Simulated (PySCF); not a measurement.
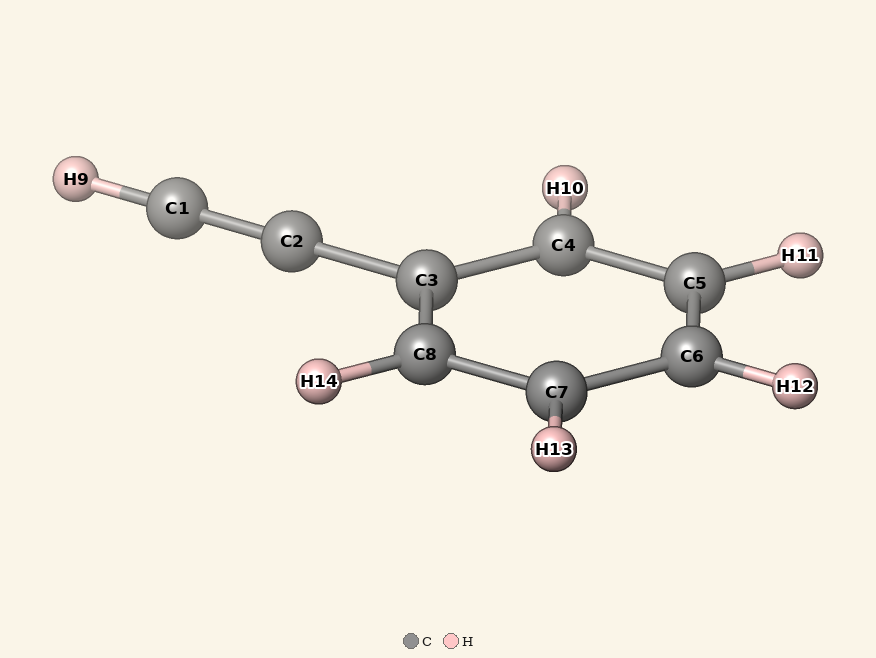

Atoms fade into the background with distance from the viewer. The computed structure is the end point of a PBE0-D3(BJ)/def2-SVP optimisation. No frequency run is at hand to confirm it as a minimum.

> What is the conformation of the ring C3–C4–C5–C6–C7–C8?

It is planar. The Cremer–Pople amplitude Q is 0.00 Å.

> Give the torsion angles round the ring, beginning with the bond from its second to its third atom.

0°, 0°, 0°, 0°, 0°, 0°.

The PBE0-D3(BJ)/def2-SVP geometry optimisation behind this (14 atoms in its input) took 24 s of wall time on one thread (processor not recorded).
